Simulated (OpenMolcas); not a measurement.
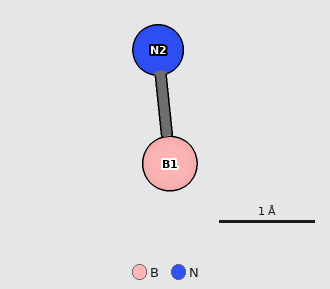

The input geometry (ball-and-stick view, seen at an oblique angle; atoms are numbered from 1 in the order of the input). Bond lengths as drawn: B–N 1.32 Å.

## BN (charge +1): single-point calculation

BN (boron nitride), charge +1, multiplicity 2, computed with HF/STO-3G, UHF (OpenMolcas 26.06).

The geometry is that of the parent species in another charge or spin state. The geometry comes from this level: PBE0-D4/def2-TZVP.

**The input**
```
* BN Hartree-Fock

&GATEWAY
 BASLIB=$CurrDir
 BASISSET
 B.STO-3G....
 B1 0.000000 0.000000 -0.023520 angstrom
 End of Basis
 BASISSET
 N.STO-3G....
 N2 0.000000 0.000000 1.291950 angstrom
 End of Basis

&SEWARD

&SCF
 UHF
 CHARGE=1
 SPIN=2
 THRESHOLDS=1e-10 1e-07 1e-07 1e-05
 PRORBITALS=1 1
```

Machine: 1 thread of Arm Neoverse V1, 24 GiB of memory available, shared host.

Launch command:
```bash
export MOLCAS_MEM=1860
pymolcas calc.inp > calc.log
```

**The program's output**
```
--- Start Module: gateway ---

                                              &GATEWAY

                       available to each process: 1.9 GB of memory, 1 thread

 Basis Set     1 Label: B.STO-3G....
 Basis set is read from library:.
 basistype.tbl is not found

 Basis Set     2 Label: N.STO-3G....
 Basis set is read from library:.
 basistype.tbl is not found

++    Symmetry information:
      ---------------------

                    Character Table for C1

                             E
                    a        1  x, y, xy, Rz, z, xz, Ry, yz, Rx, I
--

++    Basis set information:
      ----------------------

      Basis set label: B.STO-3G.........

      Electronic valence basis set:
      ------------------
      Associated Effective Charge   5.000000 au
      Associated Actual Charge      5.000000 au
      Nuclear Model: Point charge

      Shell  nPrim  nBasis  Cartesian Spherical Contaminant
         s       6       2        X
         p       3       1        X

      Basis set label: N.STO-3G.........

      Electronic valence basis set:
      ------------------
      Associated Effective Charge   7.000000 au
      Associated Actual Charge      7.000000 au
      Nuclear Model: Point charge

      Shell  nPrim  nBasis  Cartesian Spherical Contaminant
         s       6       2        X
         p       3       1        X
--

++    Molecular structure info:
      -------------------------

                    ************************************************
                    **** Cartesian Coordinates / bohr, angstrom ****
                    ************************************************

     Center  Label                x              y              z                     x              y              z
        1      B1               0.000000       0.000000      -0.044446              0.000000       0.000000      -0.023520
        2      N2               0.000000       0.000000       2.441432              0.000000       0.000000       1.291950
--

            Nuclear Potential Energy             14.07953231 au

--- Stop Module: gateway /rc=_RC_ALL_IS_WELL_ ---

--- Start Module: seward ---

                                              &SEWARD

                       available to each process: 1.9 GB of memory, 1 thread

               SEWARD will generate:
                  Multipole Moment integrals up to order  2
                  Kinetic Energy integrals
                  Nuclear Attraction integrals (point charge)
                  One-Electron Hamiltonian integrals
                  Velocity integrals
                  Orbital angular momentum around (  0.0000   0.0000   1.3473 )
                  Velocity quadrupole around (  0.0000   0.0000   1.3473 )
                  Two-Electron Repulsion integrals

                   Integrals are discarded if absolute value <: 1.00E-14
                   Integral cutoff threshold is set to       <: 1.00E-16

            Nuclear Potential Energy             14.07953231 au

      Basis set specifications :
      Symmetry species         a
      Basis functions           10

--- Stop Module: seward /rc=_RC_ALL_IS_WELL_ ---

--- Start Module: scf ---

                                                &SCF

                       available to each process: 1.9 GB of memory, 1 thread

++    Input section:
      --------------

      Header of the integral files:

      Cartesian coordinates in angstrom:
      -----------------------------------------------------
      No.  Label        X            Y            Z
      -----------------------------------------------------
       1   B1         0.00000000   0.00000000  -0.02352000
       2   N2         0.00000000   0.00000000   1.29195000
      -----------------------------------------------------
      Nuclear repulsion energy =   14.07953231
--

++    Orbital specifications:
      -----------------------

      Symmetry species               1
                                     a
      Frozen orbitals                0
      Start temperature = 0.500
      End temperature   = 0.010
      Temperature Factor= 0.460
      Deleted orbitals               0
      Total number of orbitals      10
      Number of basis functions     10
--

      Molecular charge                           1.000

++    Optimization specifications:
      ----------------------------

      SCF Algorithm: Conventional USCF
      D(i)-D(i-1) density differences are used
      Number of density matrices in core                 5
      Maximum number of NDDO SCF iterations            400
      Maximum number of HF SCF iterations              400
      Threshold for SCF energy change             1.00E-10
      Threshold for density matrix                1.00E-07
      Threshold for Fock matrix                   1.00E-07
      Threshold for linear dependence             1.00E-09
      Threshold at which DIIS is turned on        1.50E-01
      Maximum depth in the DIIS procedure                5
      Maximum depth in the BFGS Hessian update          30
      Threshold at which QNR/C2DIIS is turned on  7.50E-02
      Threshold for Norm(delta) (QNR/C2DIIS)      1.00E-05
      All orbitals punched on: UHFORB
--

      Input vectors read from INPORB
      Orbital file label: *Guess orbitals

++ Convergence information
                               UHF SCF        iterations: Energy and convergence statistics

Iter     Tot. SCF        One-elec.       Two-elec.     Energy      Max Dij or  Max Fij      DNorm      TNorm      AccCon     Time
         Energy          Energy          Energy        Change      Delta Norm                                                in Sec.
   1   -75.354060370  -126.642719680    37.209126999   0.00E+00    7.66E-02*   1.36E-01*    4.92E+00   2.09E+01   None         0.
   2   -76.676919262  -129.353428835    38.596977262  -1.32E+00*   4.46E-01*   1.53E-01*    2.90E+00   2.13E+01   EDIIS        0.
   3   -76.836099196  -127.014336191    36.098704685  -1.59E-01*   2.32E-01*   1.92E-01*    1.80E+00   2.06E+01   EDIIS        0.
   4   -77.143459066  -130.420224691    39.197233314  -3.07E-01*   4.81E-01*   1.83E-01*    1.71E+00   2.14E+01   EDIIS        0.
   5   -77.333076577  -127.877614196    36.465005308  -1.90E-01*   2.04E-01*   9.64E-02*    1.52E+00   2.08E+01   EDIIS        0.
   6   -77.415380781  -129.361468524    37.866555433  -8.23E-02*   2.18E-01*   8.89E-02*    6.26E-01   2.11E+01   EDIIS        0.
   7   -77.434858292  -128.471502339    36.957111736  -1.95E-02*   1.05E-01*   5.02E-02*    4.65E-01   2.09E+01   EDIIS        0.
   8   -77.448498418  -128.952488346    37.424457617  -1.36E-02*   1.81E-01*   4.10E-02*    2.47E-01   2.10E+01   EDIIS        0.
   9   -77.453796930  -128.612785498    37.079456257  -5.30E-03*   1.12E-01*   4.29E-02*    2.99E-01   2.10E+01   EDIIS        0.
  10   -77.460457792  -128.889328556    37.349338453  -6.66E-03*   2.45E-01*   4.88E-02*    2.82E-01   2.10E+01   EDIIS        0.
  11   -77.469432969  -128.521915595    36.972950315  -8.98E-03*   1.09E-01*   4.40E-02*    3.85E-01   2.10E+01   EDIIS        0.
  12   -77.589911921  -128.737954108    37.068509877  -1.20E-01*   2.67E-01*   5.75E-02*    1.05E+00   2.10E+01   EDIIS        0.
  13   -77.603191525  -128.459626655    36.776902819  -1.33E-02*   1.56E-01*   3.49E-02*    4.18E-01   2.10E+01   EDIIS        0.
  14   -77.615707015  -128.512586169    36.817346843  -1.25E-02*   2.00E-01*   4.80E-02*    3.25E-01   2.10E+01   EDIIS        0.
  15   -77.625680235  -128.410490171    36.705277625  -9.97E-03*   1.43E-01*   3.58E-02*    3.29E-01   2.10E+01   EDIIS        0.

       Fermi aufbau procedure completed!
      nOcc(alpha)=    6
      nOcc(beta) =    5

  16   -77.632517152  -128.407324882    36.695275419  -6.84E-03*   3.43E-02*   1.19E-01*    2.58E-01   2.10E+01   c2DIIS       0.
  17   -77.640366519  -128.388357965    36.668459135  -7.85E-03*   2.70E-02*   6.14E-03*    2.10E-01   2.10E+01   QNRc2DIIS    0.
  18   -77.640605558  -128.376907258    36.656769389  -2.39E-04*   3.01E-02*   4.54E-03*    4.52E-02   2.10E+01   QNRc2DIIS    0.
  19   -77.640719699  -128.387821311    36.667569300  -1.14E-04*   2.60E-02*   3.03E-03*    3.96E-02   2.10E+01   QNRc2DIIS    0.
  20   -77.640772320  -128.399209442    36.678904811  -5.26E-05*   1.79E-02*   1.21E-03*    3.08E-02   2.10E+01   QNRc2DIIS    0.
  21   -77.640788060  -128.402821787    36.682501417  -1.57E-05*   2.00E-03*   3.48E-04*    2.32E-02   2.10E+01   QNRc2DIIS    0.
  22   -77.640788513  -128.402761940    36.682441116  -4.53E-07*   4.80E-04*   9.02E-05*    4.47E-03   2.10E+01   QNRc2DIIS    0.
  23   -77.640788546  -128.402802959    36.682482102  -3.33E-08*   3.09E-04*   4.83E-05*    7.59E-04   2.10E+01   QNRc2DIIS    0.
  24   -77.640788556  -128.402844637    36.682523771  -9.45E-09*   1.12E-05*   3.84E-06*    4.48E-04   2.10E+01   QNRc2DIIS    0.
  25   -77.640788556  -128.402848179    36.682527313  -3.60E-11    3.09E-06    1.01E-06*    2.26E-05   2.10E+01   QNRc2DIIS    0.
  26   -77.640788556  -128.402848587    36.682527721  -2.44E-12    5.85E-07    1.29E-07*    7.06E-06   2.10E+01   QNRc2DIIS    0.
  27   -77.640788556  -128.402848494    36.682527628  -5.68E-14    8.61E-08    1.72E-08     1.03E-06   2.10E+01   QNRc2DIIS    0.

       Convergence after  27 Iterations
--

 *****************************************************************************************************************************
 *                                             SCF/KS-DFT Program, Final results                                             *
 *                                                       Final Results                                                       *
 *****************************************************************************************************************************

::    Total SCF energy                                -77.6407885556
      One-electron energy                            -128.4028484941
      Two-electron energy                              36.6825276275
      Nuclear repulsion energy                         14.0795323109
      Kinetic energy (interpolated)                    76.8454905290
      Virial theorem                                    1.0103493129
      Total spin, S(S+1)                                1.9416892713
      Total spin, S                                     0.9804355006
      Max non-diagonal density matrix element           0.0000000579
      Max non-diagonal Fock matrix element              0.0000000081

      All orbitals with orbital energies smaller than  E(LUMO)+0.5 are printed

++    Molecular orbitals:
      -------------------

      Title: UHF orbitals (alpha)

      Molecular orbitals for symmetry species 1: a

          Orbital            1         2         3         4         5         6         7         8         9
          Energy          -15.9299   -7.8998   -1.5906   -1.0495   -0.9530   -0.9116   -0.1778   -0.0488   -0.0102
          Occ. No.          1.0000    1.0000    1.0000    1.0000    1.0000    1.0000    0.0000    0.0000    0.0000

--

      All orbitals with orbital energies smaller than  E(LUMO)+0.5 are printed

++    Molecular orbitals:
      -------------------

      Title: UHF orbitals (beta)

      Molecular orbitals for symmetry species 1: a

          Orbital            1         2         3         4         5         6         7         8         9
          Energy          -15.8708   -7.9482   -1.3388   -0.8125   -0.7332   -0.2929   -0.2457   -0.0784    0.0375
          Occ. No.          1.0000    1.0000    1.0000    1.0000    1.0000    0.0000    0.0000    0.0000    0.0000

--

++    Molecular charges:
      ------------------

      Mulliken charges per centre and basis function type
      ---------------------------------------------------

                            B1                      N2
                     alpha        beta       alpha        beta
      1s           1.1449      1.8114      1.9399      1.6848
      2px          0.0761      0.5349      0.9239      0.4237
      2pz          0.1155      0.3921      0.7996      0.1117
      2py          0.0759      0.0231      0.9241      0.0183
      Total        1.4124      2.7615      4.5876      2.2385
      Total              4.1739                  6.8261

      Charge            0.8261                  0.1739

      Total electronic charge=   11.000000

      Total            charge=    1.000000
--

++    Molecular orbitals:
      -------------------

      Title: Natural orbitals

      Molecular orbitals for symmetry species 1: a

          Orbital            1         2         3         4         5         6         7         8         9        10
          Energy          -15.8855   -7.9234   -1.4598   -0.7672   -0.6778   -0.5682   -0.4755   -0.0995    0.4979   -0.0604
          Occ. No.          2.0000    2.0000    1.9995    1.8581    1.2703    1.0000    0.7297    0.1419    0.0005    0.0000

--

++    Molecular properties:
      ---------------------

      Charge (e):
                      =    1.0000
      Dipole Moment (debye):
      Origin of the operator (angstrom)=    0.0000    0.0000    0.7129
                   X=  3.9550E-16               Y=  3.7691E-16               Z= -1.3018E+00           Total=  1.3018E+00
      Center of Charge (angstrom)
                     X=    0.00000000               Y=    0.00000000               Z=    0.44191733
      Quadrupole Moment (debye*angstrom):
      Origin of the operator (angstrom)=    0.0000    0.0000    0.7129
                  XX= -8.7108E+00              XY=  3.0803E-01              XZ= -1.1809E-16              YY= -7.2929E+00
                  YZ=  2.7696E-17              ZZ= -5.2350E+00
      In traceless form (debye*angstrom)
                  XX= -2.4468E+00              XY=  4.6205E-01              XZ= -1.7713E-16              YY= -3.2000E-01
                  YZ=  4.1544E-17              ZZ=  2.7668E+00
--

--- Stop Module: scf /rc=_RC_ALL_IS_WELL_ ---

.##################.
.# Happy landing! #.
.##################.

    Timing: Wall=1.78 User=1.36 System=0.41
```

**Key numbers**

```tsv
quantity	value
outcome	converged
total energy	−77.640789 hartree
basis functions	10
⟨S²⟩	1.942
wall time	2 s
peak memory	0.37 GiB
```

**Remarks**

The record of the run, not the program, notes: spin contamination. ⟨S²⟩ is 1.94 against 0.75 for a pure state: the solution is spin-contaminated.
